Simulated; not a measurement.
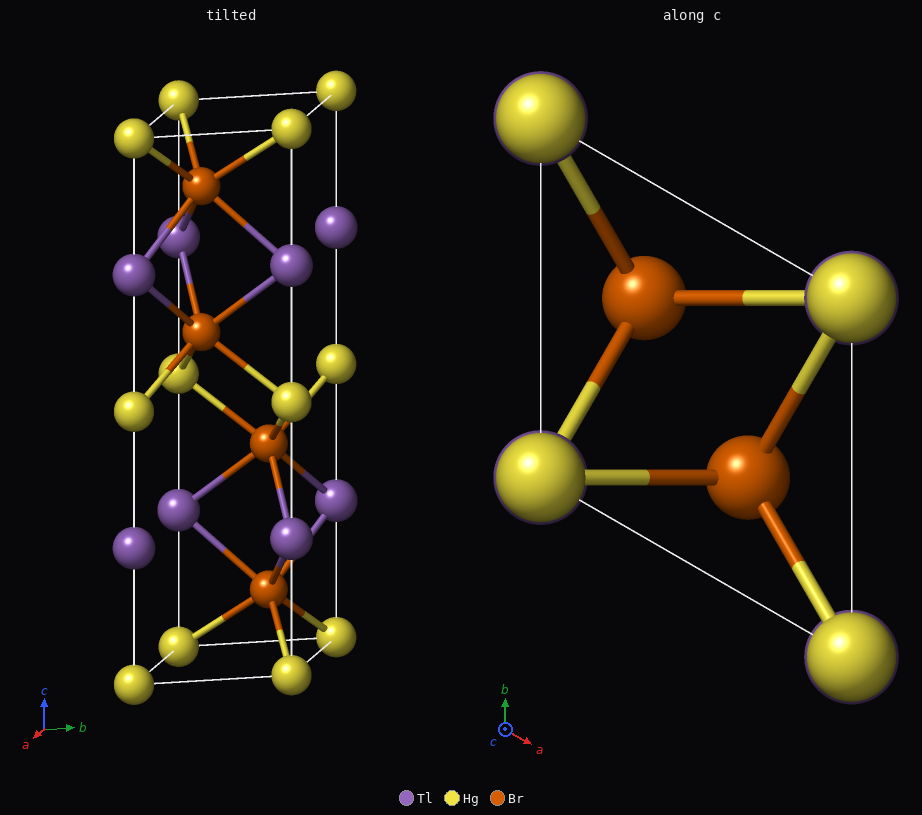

This ball-and-stick model is shown slightly off an axis and along the c axis. The conventional unit cell is drawn as a box. Cell: a = 4.52 Å, b = 4.52 Å, c = 15.70 Å, α = 90.00°, β = 90.00°, γ = 120.00°.

Origin of the cell: a structure type filled with these elements by a generator (whether the compound takes this form wasn't checked). Earlier steps of the study may have refined or changed the cell and positions. The program was used for an electronic-structure calculation on it.

Question: State composition, symmetry and coordination.

Answer: The formula is TlHgBr2. The structure has P6_3/mmc (No. 194) symmetry and a primitive hexagonal lattice. Counting shared atoms by their share gives 2 Tl, 2 Hg, 4 Br, or 8 atoms. Tl sits among six Br in a trigonal prismatic arrangement at about 3.3 Å. The Hg atoms are each bonded to six Br in an octahedral arrangement at about 3.2 Å. Br is linked to three Tl and three Hg in a distorted trigonal prismatic arrangement (about 3.3 Å to Tl, 3.2 Å to Hg). The bonds build a three-dimensional framework.

Electronic-structure method: DFT PBE, scalar-relativistic, plane waves, PAW. Parameters: a kinetic-energy cutoff of 420 eV, k-point mesh 12×12×4, Gaussian smearing of 0.1 eV, no spin polarisation.

Question: Metal or not?

Answer: A metal: bands cross the Fermi level.

Question: List the Bader charges.

Answer: Tl +0.63 e; Hg +0.36 e; Br -0.50 e.

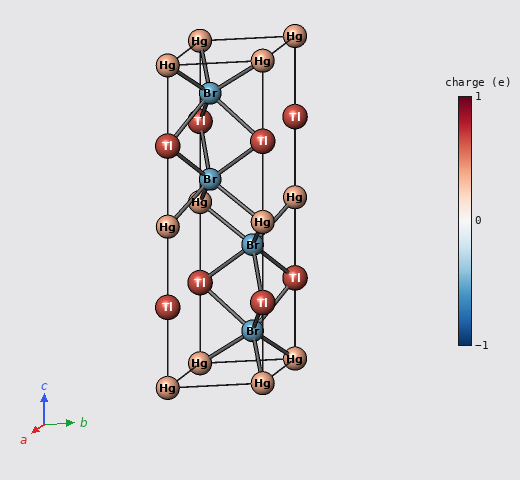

The atoms coloured by those charges. The run's cell of 8 atoms is drawn.

Question: Is the structure relaxed at this level of theory?

Answer: Yes. All forces vanish to within 0.01 eV/Å. The pressure is 0.0 GPa, close to zero.

Time and hardware: the PBE single point behind this (8 atoms in its input) took 3 min (wall time) on one thread of AMD EPYC 7B13 (Zen 3), with a peak memory of 1.6 GiB. The command was `dft run input.yaml --threads 1 --pin off --max-ram 2560MiB --backend cpu --events-out ev --progress --plain --runs-dir out`. The host was shared, and the program was a development build.
